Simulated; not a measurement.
# RuCl2: a trial structure relaxed

Aim: relax RuCl2 from this start, cadmium chloride type (R-3m, No. 166), and see where it ends.

Program: an electronic-structure code. Level of theory: DFT PBE, scalar-relativistic, plane waves, PAW. These are calculated values, not measurements.

## Step 1: Starting point

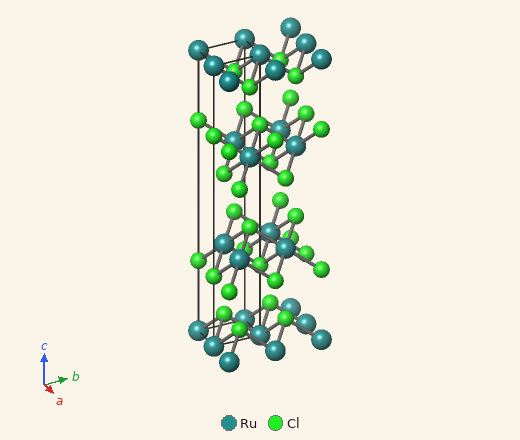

The starting structure, seen slightly off an axis (ruthenium teal, chlorine green). 2×2×1 cells are drawn. Atoms on the faces are drawn again on the opposite ones. The cell drawn here is the conventional one.

Coordinates:

```cif
data_structure
_symmetry_space_group_name_H-M 'P 1'
_symmetry_Int_Tables_number 1
_cell_length_a 6.0045
_cell_length_b 6.0045
_cell_length_c 6.0045
_cell_angle_alpha 36.030
_cell_angle_beta 36.030
_cell_angle_gamma 36.030
_cell_volume 67.00
loop_
_atom_site_label
_atom_site_type_symbol
_atom_site_fract_x
_atom_site_fract_y
_atom_site_fract_z
_atom_site_occupancy
Ru1 Ru 0.00000 0.00000 0.00000 1
Cl1 Cl 0.75000 0.75000 0.75000 1
Cl2 Cl 0.25000 0.25000 0.25000 1
```

## Step 2: Quick check of gap, pressure and forces

input.yaml reads:

```yaml
crystal:
  lattice:
    - [1.8569772443, 1.0721263119, 5.6085463165]
    - [-1.8569772443, 1.0721263119, 5.6085463165]
    - [0.0, -2.1442526238, 5.6085463165]
  atoms:
    - { symbol: Ru, position: [0.0, 0.0, 0.0], spin: 1.0 }
    - { symbol: Cl, position: [0.75, 0.75, 0.75] }
    - { symbol: Cl, position: [0.25, 0.25, 0.25] }
basis:
  ecutwfc: 420
kpoints:
  mp_grid: { grid: [6, 6, 6] }
hamiltonian:
  xc: pbe
scf:
  occupations: { method: gaussian, width: 0.1 }
  lower_state_search: "off"
output:
  forces: true
  stress: true
  eigenvalues: true
  populations: true
magnetization:
  spin_polarized: true
```

The run is started by

```bash
> dft run input.yaml --threads 1 --pin off --max-ram 2560MiB --backend cpu --events-out ev --progress --plain --runs-dir out
```

Standard output, cut to the lines that bear on the results:

```text
Warning: RAYON_NUM_THREADS=1 ignored (pool sized by the plan → 1); use --threads N
[...]
Pseudopotentials: kind: paw
Pseudopotential: Ru, paw, valence charge 16, recommended cutoff 420 eV (normal), Ru.paw
Pseudopotential: Cl, paw, valence charge 7, recommended cutoff 420 eV (normal), Cl.paw
Functional definition: PBE
[...]
Crystal: 3 atoms, lattice volume = 66.997 Å³
Basis set: ecut = 420 eV, 1297 PW (Γ), FFT grids on a1−a3, a2−a3, a3, exchange–correlation on 50×50×90 points (8 copies of the dense FFT grid, shifted against one another)
Bands: 20, of which v1, the nominal top of the filled ones, is band 15 counted from 1 (14 counted from 0)
Symmetry: 12 space group operations
Space group: R-3m (ITA 166), of the structure as read, at distance tolerance 4.1e-5 Å
Magnetic group: BNS 166.97 (UNI 1327), of the structure as read, at distance tolerance 4.1e-5 Å
[...]
WARN: the starting moments were not kept: the SCF closed with an absolute magnetisation of 5.2e-6 μB, where they sum to 1 μB in size (1 site). That is at most 0.1 of that sum. Measured as dr2_m measures the in/out step, that magnetisation stands 7.6e-12 eV from none, at or under the [...]
E sigma→0 (E₀):  -8037.998525 eV
Fermi energy:    7.597175 eV
[...]
--- Forces (eV/Å), atoms counted from 1 ---
  atom   1  Ru     0.00000000     0.00000000     0.00000000
  atom   2  Cl     0.00000000     0.00000000    -1.77050108
  atom   3  Cl     0.00000000    -0.00000000     1.77050108
[...]
--- Stress (GPa, compression-positive) ---
       -9.650815       0.000000       0.000000
        0.000000      -9.650815       0.000000
        0.000000      -0.000000      -9.126846
  P = ⅓ Tr σ = -9.4762 GPa (-94.762 kbar)
--- Band table (eV; the first three rows and the last of 64) ---
  k-point 0 ↑: bands = ["-64.7371", "-34.7507", "-34.7394", "-34.7394", "-9.3440", "-8.5060", "1.1403", "2.3763", "2.3763", "4.1446", "4.1446", "4.5395", "6.3416", "6.3416", "6.9237", "8.3104", "8.3104", "10.4793", "12.1634", "15.6558"]
[...]
--- Löwdin populations: 3 sites ---
  site symbol       q [e]    m [muB]
     0     Ru     15.5809    -0.0000
     1     Cl      7.1515     0.0000
     2     Cl      7.1515     0.0000
  spilling = 0.003873 (of n_electrons = 30.000000)
```

Wall time 9.6 s (1 thread of Arm Neoverse V2, shared host); peak memory 0.35 GiB.

Site by site:

```csv
atom,Löwdin electrons
Ru1,15.58
Cl2,7.15
Cl3,7.15
```

From the probe: pressure -9.5 GPa, largest force 1.77 eV/Å, gap on this mesh 0.79 eV. Stress or forces are large, so a loose relaxation on a coarse mesh comes first.

[end of part 1 of 4]
